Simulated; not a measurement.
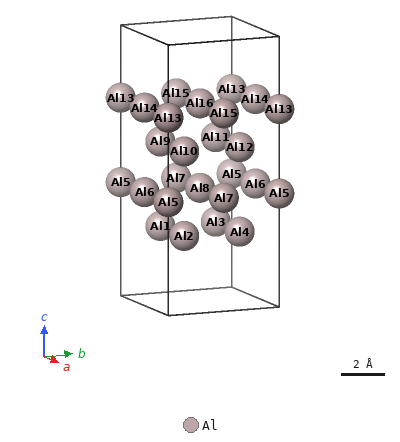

**Figure 1.** The starting structure (spheres-only view of the cell of the calculation, with the vacuum cut short, seen slightly off an axis; atoms are numbered from 1 in the order of the input). An atom can appear more than once, as a periodic image.

Run report: Al, molecular dynamics (part 1 of 5)

Al (slab, 16 atoms in the cell), computed with DFT PBE, scalar-relativistic, plane waves, PAW, PAW set soft_1, no spin polarisation.

The input holds or restrains some coordinates. It belongs to a series of runs on one base structure; here: dynamics from the start. Figures and captions count atoms from 1; the log counts them from 0 in places.

## Input file
```yaml
crystal:
  lattice:
    - [5.727565, 0.0, 0.0]
    - [0.0, 5.727565, 0.0]
    - [0.0, 0.0, 18.075]
  atoms:
    - { symbol: Al, position: [0.25, 0.25, 0.055325] }
    - { symbol: Al, position: [0.75, 0.25, 0.055325] }
    - { symbol: Al, position: [0.25, 0.75, 0.055325] }
    - { symbol: Al, position: [0.75, 0.75, 0.055325] }
    - { symbol: Al, position: [0.0, 0.0, 0.16471035] }
    - { symbol: Al, position: [0.5, 0.0, 0.16471035] }
    - { symbol: Al, position: [0.0, 0.5, 0.16471035] }
    - { symbol: Al, position: [0.5, 0.5, 0.16471035] }
    - { symbol: Al, position: [0.25, 0.25, 0.28080862] }
    - { symbol: Al, position: [0.75, 0.25, 0.28080862] }
    - { symbol: Al, position: [0.25, 0.75, 0.28080862] }
    - { symbol: Al, position: [0.75, 0.75, 0.28080862] }
    - { symbol: Al, position: [0.0, 0.0, 0.39013476] }
    - { symbol: Al, position: [0.5, 0.0, 0.39013476] }
    - { symbol: Al, position: [0.0, 0.5, 0.39013476] }
    - { symbol: Al, position: [0.5, 0.5, 0.39013476] }
basis:
  ecutwfc: 420.0
kpoints:
  mp_grid: { grid: [3, 3, 1] }
hamiltonian:
  xc: pbe
  pseudopotentials: { kind: paw, paw: { folder: soft_1 } }
scf:
  occupations: { method: fermi_dirac, width: 0.15 }
  lower_state_search: "off"
md:
  timestep: 2
  n_steps: 130
  ensemble: nve
  temperature: 1800.0
  initial_velocities: maxwell_boltzmann
  seed: 855447
  constraints: [{ sites: [0, 1, 2, 3] }]
```

Run as:
```bash
dft run input.yaml --threads 1 --pin off --max-ram 3072MiB --backend cpu --events-out ev --progress --plain --runs-dir out
```

## Log
```
Warning: md: disabling space-group detection — thermal motion breaks the input geometry's symmetry, so no spatial operation reduces the k-mesh or symmetrises the density; time reversal is kept, so that k and −k are solved as one point where they differ and the mesh holds both, and exact exchange and, on two spinor components, a DFT+U term hold to it where the run has them: on two components no moment then forms, and a state that bears one, which a typed moment (crystal.atoms[].spin; refused beside efield: under a hybrid functional) reaches, can lie lower, under hf by electronvolts; crystal.symmetry.detect: false (a key that needs symmetry detection or time reversal refuses this as the deck is read) with time_reversal: false beside it drops time reversal too
band count auto-derived: 42 (N_el = 48.0; filled up to band 24; 40 by the electrons, moments and atoms)
Engine: dft, aarch64-unknown-linux-gnu
Pseudopotentials: kind: paw
Pseudopotential: Al, paw, valence charge 3, recommended cutoff 420 eV (normal), [file]
Functional definition: PBE
  parameter kappa = 0.804
  parameter beta = 0.06672455060314922
  exchange = pbe_x(kappa = kappa, mu = beta*pi^2/3)
  correlation = pbe_c(beta = beta)
Crystal: 16 atoms, lattice volume = 592.950 Å³
Basis set: ecut = 420 eV, 11641 PW (Γ), exchange–correlation on 80×80×250 points (8 copies of the dense FFT grid, shifted against one another)
Bands: 42, of which v1, the nominal top of the filled ones, is band 24 counted from 1 (23 counted from 0)
Symmetry: 1 space group operations
k-points: 5 of 9 (time reversal used)
Non-local potential: Al, projectors of the file, l = 0: 2, l = 1: 2, l = 2: 1
PAW form: soft (Blöchl's): semilocal exchange-correlation on the pseudo side does not see the compensation charge
PAW one-centre angular grid: Al, 110 points (default); XC on 64 Gauss nodes
Initial density: superposition of atomic densities (neutral atoms: chi_scale 0, normalization atom)
Initial wavefunctions: pseudopotential atomic-orbital guess
Functional: x = pbe(κ = 0.804, μ = 0.2195149727645171), c = pbe(β = 0.06672455060314922)
SCF iter   1: F=—  HF=-8599.238816 eV  |F-HF|=—  |Δ(HF+E_count)|=         —  Δρ=1.85e-2  dr2=1.51e1  ethr=3.10e-3  ⟨swp⟩=10.4  Hψ=1245  notcnv=0
preconditioner: auto → LDOS  [metal: Δε(μ)=0.311 eV  Ē_g=6.579 eV  σ=0.150 eV  W_gap=0.45  n_scr=66 (ndim 8)  ℏωp=10.6 eV  f_vac=0.376  D(μ)=5.40/eV (n_scr^D=18)  β→1.0]
SCF iter   2: F=—  HF=-8596.851415 eV  |F-HF|=—  |Δ(HF+E_count)|=    2.39e0  Δρ=7.67e-3  dr2=1.03e0  ethr=3.10e-3  ⟨swp⟩=5.4  Hψ=610  notcnv=0  defer=2
SCF iter   3: F=—  HF=-8596.728044 eV  |F-HF|=—  |Δ(HF+E_count)|=   1.23e-1  Δρ=2.09e-3  dr2=1.16e-1  ethr=2.15e-3  ⟨swp⟩=4.2  Hψ=493  notcnv=0
SCF iter   4: F=—  HF=-8596.699704 eV  |F-HF|=—  |Δ(HF+E_count)|=   2.83e-2  Δρ=3.92e-4  dr2=7.53e-3  ethr=2.42e-4  ⟨swp⟩=2.4  Hψ=351  notcnv=0
SCF iter   5: F=—  HF=-8596.699386 eV  |F-HF|=—  |Δ(HF+E_count)|=   3.18e-4  Δρ=1.32e-4  dr2=2.97e-4  ethr=1.57e-5  ⟨swp⟩=2.0  Hψ=305  notcnv=0
SCF iter   6: F=—  HF=-8596.699472 eV  |F-HF|=—  |Δ(HF+E_count)|=   8.63e-5  Δρ=2.16e-5  dr2=1.38e-5  ethr=6.19e-7  ⟨swp⟩=2.2  Hψ=322  notcnv=0
SCF iter   7: F=—  HF=-8596.699293 eV  |F-HF|=—  |Δ(HF+E_count)|=   1.79e-4  Δρ=3.70e-6  dr2=2.33e-7  ethr=2.88e-8  ⟨swp⟩=2.2  Hψ=336  notcnv=0
SCF iter   8: F=—  HF=-8596.699293 eV  |F-HF|=—  |Δ(HF+E_count)|=   4.11e-9  Δρ=7.65e-7  dr2=1.84e-8  ethr=3.33e-11  ⟨swp⟩=6.4  Hψ=863  notcnv=0
SCF iter   9: F=-8596.699293 eV  HF=-8596.699293 eV  |F-HF|=1.40e-10  |Δ(HF+E_count)|=   1.20e-9  Δρ=2.45e-7  dr2=1.17e-9  ethr=3.33e-11  ⟨swp⟩=5.0  Hψ=620  notcnv=0
SCF 1 converged in 9 iterations: F = -8596.699293 eV  dr2 = 1.17e-9
  greatest PAW one-centre occupation: 0.476 electrons in one spin orbital (limit 2), on the Al atom at site 2 (counted from 0), in its partial waves of l = 0
md step     0: t =     0.00 fs  T =  1800.0 K  F+E_penalty+E_count = -8596.69929320 eV  E_kin = 2.792016 eV  conserved = -8593.90727722 eV  (9 SCF iters)
Initial density: handed on by an earlier stage of this run
Initial wavefunctions: those handed on with the density
iter 1 solved again at ethr=2.71e-5 eV; its pass at ethr=3.10e-3 eV (dr2=1.30e-2 eV) is discarded
SCF iter   1: F=—  HF=-8596.681439 eV  |F-HF|=—  |Δ(HF+E_count)|=         —  Δρ=7.95e-4  dr2=1.38e-2  ethr=2.71e-5  ⟨swp⟩=2.4  Hψ=1278  notcnv=0
preconditioner: auto → LDOS  [metal: Δε(μ)=0.016 eV  Ē_g=6.299 eV  σ=0.150 eV  W_gap=0.03  n_scr=66 (ndim 8)  ℏωp=10.6 eV  f_vac=0.398  D(μ)=6.86/eV (n_scr^D=28)  β→1.0]
SCF iter   2: F=—  HF=-8596.678877 eV  |F-HF|=—  |Δ(HF+E_count)|=   2.56e-3  Δρ=5.08e-4  dr2=4.96e-3  ethr=2.71e-5  ⟨swp⟩=2.4  Hψ=343  notcnv=0
SCF iter   3: F=—  HF=-8596.677927 eV  |F-HF|=—  |Δ(HF+E_count)|=   9.51e-4  Δρ=7.96e-5  dr2=1.07e-4  ethr=1.03e-5  ⟨swp⟩=2.4  Hψ=351  notcnv=0
SCF iter   4: F=—  HF=-8596.677920 eV  |F-HF|=—  |Δ(HF+E_count)|=   6.47e-6  Δρ=1.66e-5  dr2=4.46e-6  ethr=2.23e-7  ⟨swp⟩=2.0  Hψ=343  notcnv=0
SCF iter   5: F=—  HF=-8596.677759 eV  |F-HF|=—  |Δ(HF+E_count)|=   1.61e-4  Δρ=4.97e-6  dr2=2.54e-7  ethr=9.29e-9  ⟨swp⟩=2.4  Hψ=389  notcnv=0
SCF iter   6: F=—  HF=-8596.677759 eV  |F-HF|=—  |Δ(HF+E_count)|=   1.52e-8  Δρ=1.14e-6  dr2=2.16e-8  ethr=5.29e-10  ⟨swp⟩=2.0  Hψ=339  notcnv=0
SCF iter   7: F=-8596.677759 eV  HF=-8596.677759 eV  |F-HF|=2.74e-9  |Δ(HF+E_count)|=   3.20e-8  Δρ=3.39e-7  dr2=1.33e-9  ethr=3.33e-11  ⟨swp⟩=5.0  Hψ=684  notcnv=0
SCF 2 converged in 7 iterations: F = -8596.677759 eV  dr2 = 1.33e-9
  greatest PAW one-centre occupation: 0.477 electrons in one spin orbital (limit 2), on the Al atom at site 12 (counted from 0), in its partial waves of l = 0
md step     1: t =     2.00 fs  T =  1786.1 K  F+E_penalty+E_count = -8596.67775923 eV  E_kin = 2.770532 eV  conserved = -8593.90722749 eV  (7 SCF iters)
[... from here on the SCF iterations and repeated set-up lines of each step are left out, up to the last step ...]
SCF 3 converged in 7 iterations: F = -8596.619576 eV  dr2 = 1.26e-9
md step     2: t =     4.00 fs  T =  1748.7 K  F+E_penalty+E_count = -8596.61957645 eV  E_kin = 2.712455 eV  conserved = -8593.90712106 eV  (7 SCF iters)
md step     3: t =     6.00 fs  T =  1688.9 K  F+E_penalty+E_count = -8596.52658775 eV  E_kin = 2.619636 eV  conserved = -8593.90695156 eV  (7 SCF iters)
md step     4: t =     8.00 fs  T =  1608.5 K  F+E_penalty+E_count = -8596.40173718 eV  E_kin = 2.495026 eV  conserved = -8593.90671161 eV  (7 SCF iters)
md step     5: t =    10.00 fs  T =  1510.4 K  F+E_penalty+E_count = -8596.24915880 eV  E_kin = 2.342764 eV  conserved = -8593.90639489 eV  (4 SCF iters)
md step     6: t =    12.00 fs  T =  1397.9 K  F+E_penalty+E_count = -8596.07424763 eV  E_kin = 2.168250 eV  conserved = -8593.90599756 eV  (3 SCF iters)
md step     7: t =    14.00 fs  T =  1275.3 K  F+E_penalty+E_count = -8595.88366195 eV  E_kin = 1.978138 eV  conserved = -8593.90552421 eV  (3 SCF iters)
md step     8: t =    16.00 fs  T =  1147.7 K  F+E_penalty+E_count = -8595.68520274 eV  E_kin = 1.780211 eV  conserved = -8593.90499207 eV  (3 SCF iters)
md step     9: t =    18.00 fs  T =  1020.6 K  F+E_penalty+E_count = -8595.48752214 eV  E_kin = 1.583091 eV  conserved = -8593.90443092 eV  (3 SCF iters)
md step    10: t =    20.00 fs  T =   899.8 K  F+E_penalty+E_count = -8595.29963726 eV  E_kin = 1.395755 eV  conserved = -8593.90388260 eV  (6 SCF iters)
md step    11: t =    22.00 fs  T =   791.0 K  F+E_penalty+E_count = -8595.13026534 eV  E_kin = 1.226867 eV  conserved = -8593.90339785 eV  (3 SCF iters)
md step    12: t =    24.00 fs  T =   698.9 K  F+E_penalty+E_count = -8594.98704641 eV  E_kin = 1.084018 eV  conserved = -8593.90302817 eV  (3 SCF iters)
md step    13: t =    26.00 fs  T =   627.3 K  F+E_penalty+E_count = -8594.87576394 eV  E_kin = 0.972948 eV  conserved = -8593.90281599 eV  (3 SCF iters)
md step    14: t =    28.00 fs  T =   578.2 K  F+E_penalty+E_count = -8594.79970419 eV  E_kin = 0.896918 eV  conserved = -8593.90278640 eV  (3 SCF iters)
md step    15: t =    30.00 fs  T =   552.1 K  F+E_penalty+E_count = -8594.75928326 eV  E_kin = 0.856342 eV  conserved = -8593.90294131 eV  (2 SCF iters)
md step    16: t =    32.00 fs  T =   547.2 K  F+E_penalty+E_count = -8594.75202534 eV  E_kin = 0.848767 eV  conserved = -8593.90325851 eV  (3 SCF iters)
md step    17: t =    34.00 fs  T =   560.4 K  F+E_penalty+E_count = -8594.77290456 eV  E_kin = 0.869208 eV  conserved = -8593.90369627 eV  (3 SCF iters)
md step    18: t =    36.00 fs  T =   587.2 K  F+E_penalty+E_count = -8594.81498814 eV  E_kin = 0.910788 eV  conserved = -8593.90420031 eV  (2 SCF iters)
md step    19: t =    38.00 fs  T =   622.5 K  F+E_penalty+E_count = -8594.87026731 eV  E_kin = 0.965553 eV  conserved = -8593.90471460 eV  (2 SCF iters)
md step    20: t =    40.00 fs  T =   661.0 K  F+E_penalty+E_count = -8594.93054604 eV  E_kin = 1.025360 eV  conserved = -8593.90518643 eV  (6 SCF iters)
md step    21: t =    42.00 fs  T =   698.0 K  F+E_penalty+E_count = -8594.98827684 eV  E_kin = 1.082706 eV  conserved = -8593.90557074 eV  (3 SCF iters)
md step    22: t =    44.00 fs  T =   729.4 K  F+E_penalty+E_count = -8595.03726427 eV  E_kin = 1.131429 eV  conserved = -8593.90583536 eV  (3 SCF iters)
md step    23: t =    46.00 fs  T =   752.5 K  F+E_penalty+E_count = -8595.07319046 eV  E_kin = 1.167230 eV  conserved = -8593.90596044 eV  (3 SCF iters)
md step    24: t =    48.00 fs  T =   765.9 K  F+E_penalty+E_count = -8595.09393113 eV  E_kin = 1.187990 eV  conserved = -8593.90594120 eV  (3 SCF iters)
md step    25: t =    50.00 fs  T =   769.7 K  F+E_penalty+E_count = -8595.09962859 eV  E_kin = 1.193838 eV  conserved = -8593.90579066 eV  (2 SCF iters)
md step    26: t =    52.00 fs  T =   765.2 K  F+E_penalty+E_count = -8595.09248458 eV  E_kin = 1.186944 eV  conserved = -8593.90554064 eV  (3 SCF iters)
md step    27: t =    54.00 fs  T =   754.9 K  F+E_penalty+E_count = -8595.07625188 eV  E_kin = 1.171011 eV  conserved = -8593.90524107 eV  (3 SCF iters)
md step    28: t =    56.00 fs  T =   741.7 K  F+E_penalty+E_count = -8595.05545660 eV  E_kin = 1.150504 eV  conserved = -8593.90495260 eV  (2 SCF iters)
md step    29: t =    58.00 fs  T =   728.3 K  F+E_penalty+E_count = -8595.03446767 eV  E_kin = 1.129734 eV  conserved = -8593.90473337 eV  (2 SCF iters)
md step    30: t =    60.00 fs  T =   716.9 K  F+E_penalty+E_count = -8595.01661151 eV  E_kin = 1.111987 eV  conserved = -8593.90462416 eV  (6 SCF iters)
md step    31: t =    62.00 fs  T =   708.5 K  F+E_penalty+E_count = -8595.00355868 eV  E_kin = 1.098923 eV  conserved = -8593.90463580 eV  (3 SCF iters)
md step    32: t =    64.00 fs  T =   703.0 K  F+E_penalty+E_count = -8594.99515078 eV  E_kin = 1.090404 eV  conserved = -8593.90474691 eV  (3 SCF iters)
md step    33: t =    66.00 fs  T =   699.4 K  F+E_penalty+E_count = -8594.98970309 eV  E_kin = 1.084791 eV  conserved = -8593.90491222 eV  (3 SCF iters)
md step    34: t =    68.00 fs  T =   696.0 K  F+E_penalty+E_count = -8594.98466460 eV  E_kin = 1.079586 eV  conserved = -8593.90507816 eV  (3 SCF iters)
md step    35: t =    70.00 fs  T =   691.3 K  F+E_penalty+E_count = -8594.97741973 eV  E_kin = 1.072223 eV  conserved = -8593.90519679 eV  (2 SCF iters)
md step    36: t =    72.00 fs  T =   683.9 K  F+E_penalty+E_count = -8594.96600846 eV  E_kin = 1.060771 eV  conserved = -8593.90523778 eV  (2 SCF iters)
md step    37: t =    74.00 fs  T =   673.3 K  F+E_penalty+E_count = -8594.94960908 eV  E_kin = 1.044419 eV  conserved = -8593.90519054 eV  (3 SCF iters)
md step    38: t =    76.00 fs  T =   660.0 K  F+E_penalty+E_count = -8594.92872846 eV  E_kin = 1.023668 eV  conserved = -8593.90506089 eV  (3 SCF iters)
md step    39: t =    78.00 fs  T =   644.9 K  F+E_penalty+E_count = -8594.90512632 eV  E_kin = 1.000259 eV  conserved = -8593.90486704 eV  (2 SCF iters)
md step    40: t =    80.00 fs  T =   629.8 K  F+E_penalty+E_count = -8594.88154625 eV  E_kin = 0.976912 eV  conserved = -8593.90463404 eV  (6 SCF iters)
md step    41: t =    82.00 fs  T =   616.9 K  F+E_penalty+E_count = -8594.86133599 eV  E_kin = 0.956945 eV  conserved = -8593.90439057 eV  (3 SCF iters)
md step    42: t =    84.00 fs  T =   608.5 K  F+E_penalty+E_count = -8594.84802434 eV  E_kin = 0.943861 eV  conserved = -8593.90416349 eV  (3 SCF iters)
md step    43: t =    86.00 fs  T =   606.6 K  F+E_penalty+E_count = -8594.84490838 eV  E_kin = 0.940933 eV  conserved = -8593.90397585 eV  (3 SCF iters)
md step    44: t =    88.00 fs  T =   613.0 K  F+E_penalty+E_count = -8594.85468782 eV  E_kin = 0.950842 eV  conserved = -8593.90384623 eV  (2 SCF iters)
md step    45: t =    90.00 fs  T =   628.8 K  F+E_penalty+E_count = -8594.87917413 eV  E_kin = 0.975387 eV  conserved = -8593.90378743 eV  (2 SCF iters)
md step    46: t =    92.00 fs  T =   654.6 K  F+E_penalty+E_count = -8594.91909716 eV  E_kin = 1.015292 eV  conserved = -8593.90380468 eV  (3 SCF iters)
md step    47: t =    94.00 fs  T =   689.9 K  F+E_penalty+E_count = -8594.97402461 eV  E_kin = 1.070130 eV  conserved = -8593.90389510 eV  (3 SCF iters)
md step    48: t =    96.00 fs  T =   733.9 K  F+E_penalty+E_count = -8595.04239934 eV  E_kin = 1.138351 eV  conserved = -8593.90404876 eV  (2 SCF iters)
md step    49: t =    98.00 fs  T =   784.9 K  F+E_penalty+E_count = -8595.12168622 eV  E_kin = 1.217436 eV  conserved = -8593.90425006 eV  (2 SCF iters)
md step    50: t =   100.00 fs  T =   840.8 K  F+E_penalty+E_count = -8595.20860667 eV  E_kin = 1.304127 eV  conserved = -8593.90447968 eV  (6 SCF iters)
md step    51: t =   102.00 fs  T =   899.2 K  F+E_penalty+E_count = -8595.29942716 eV  E_kin = 1.394709 eV  conserved = -8593.90471805 eV  (3 SCF iters)
md step    52: t =   104.00 fs  T =   957.6 K  F+E_penalty+E_count = -8595.39026308 eV  E_kin = 1.485316 eV  conserved = -8593.90494723 eV  (3 SCF iters)
md step    53: t =   106.00 fs  T =  1013.6 K  F+E_penalty+E_count = -8595.47736176 eV  E_kin = 1.572210 eV  conserved = -8593.90515221 eV  (3 SCF iters)
md step    54: t =   108.00 fs  T =  1065.0 K  F+E_penalty+E_count = -8595.55733687 eV  E_kin = 1.652014 eV  conserved = -8593.90532242 eV  (2 SCF iters)
md step    55: t =   110.00 fs  T =  1110.1 K  F+E_penalty+E_count = -8595.62733957 eV  E_kin = 1.721888 eV  conserved = -8593.90545161 eV  (3 SCF iters)
md step    56: t =   112.00 fs  T =  1147.3 K  F+E_penalty+E_count = -8595.68516211 eV  E_kin = 1.779625 eV  conserved = -8593.90553754 eV  (3 SCF iters)
md step    57: t =   114.00 fs  T =  1175.7 K  F+E_penalty+E_count = -8595.72928096 eV  E_kin = 1.823700 eV  conserved = -8593.90558099 eV  (2 SCF iters)
md step    58: t =   116.00 fs  T =  1194.8 K  F+E_penalty+E_count = -8595.75885027 eV  E_kin = 1.853265 eV  conserved = -8593.90558526 eV  (2 SCF iters)
md step    59: t =   118.00 fs  T =  1204.4 K  F+E_penalty+E_count = -8595.77365911 eV  E_kin = 1.868104 eV  conserved = -8593.90555536 eV  (3 SCF iters)
md step    60: t =   120.00 fs  T =  1204.7 K  F+E_penalty+E_count = -8595.77406469 eV  E_kin = 1.868569 eV  conserved = -8593.90549606 eV  (6 SCF iters)
md step    61: t =   122.00 fs  T =  1196.2 K  F+E_penalty+E_count = -8595.76091188 eV  E_kin = 1.855499 eV  conserved = -8593.90541324 eV  (3 SCF iters)
md step    62: t =   124.00 fs  T =  1179.9 K  F+E_penalty+E_count = -8595.73544681 eV  E_kin = 1.830134 eV  conserved = -8593.90531321 eV  (3 SCF iters)
md step    63: t =   126.00 fs  T =  1156.6 K  F+E_penalty+E_count = -8595.69923066 eV  E_kin = 1.794030 eV  conserved = -8593.90520047 eV  (3 SCF iters)
md step    64: t =   128.00 fs  T =  1127.6 K  F+E_penalty+E_count = -8595.65405799 eV  E_kin = 1.748979 eV  conserved = -8593.90507918 eV  (3 SCF iters)
md step    65: t =   130.00 fs  T =  1094.0 K  F+E_penalty+E_count = -8595.60188272 eV  E_kin = 1.696930 eV  conserved = -8593.90495263 eV  (2 SCF iters)
md step    66: t =   132.00 fs  T =  1057.3 K  F+E_penalty+E_count = -8595.54475317 eV  E_kin = 1.639928 eV  conserved = -8593.90482471 eV  (2 SCF iters)
md step    67: t =   134.00 fs  T =  1018.7 K  F+E_penalty+E_count = -8595.48475479 eV  E_kin = 1.580056 eV  conserved = -8593.90469842 eV  (3 SCF iters)
md step    68: t =   136.00 fs  T =   979.5 K  F+E_penalty+E_count = -8595.42395829 eV  E_kin = 1.519382 eV  conserved = -8593.90457615 eV  (3 SCF iters)
md step    69: t =   138.00 fs  T =   941.2 K  F+E_penalty+E_count = -8595.36436687 eV  E_kin = 1.459906 eV  conserved = -8593.90446121 eV  (2 SCF iters)
md step    70: t =   140.00 fs  T =   904.8 K  F+E_penalty+E_count = -8595.30785761 eV  E_kin = 1.403501 eV  conserved = -8593.90435703 eV  (6 SCF iters)
md step    71: t =   142.00 fs  T =   871.5 K  F+E_penalty+E_count = -8595.25611426 eV  E_kin = 1.351845 eV  conserved = -8593.90426917 eV  (3 SCF iters)
```

Time and hardware: the PBE dynamics run behind this (16 atoms in its input) needed 11 min of wall time on one thread of Arm Neoverse V2, with a peak memory of 0.67 GiB. The host was shared, so the time is rough. The program was a development build.
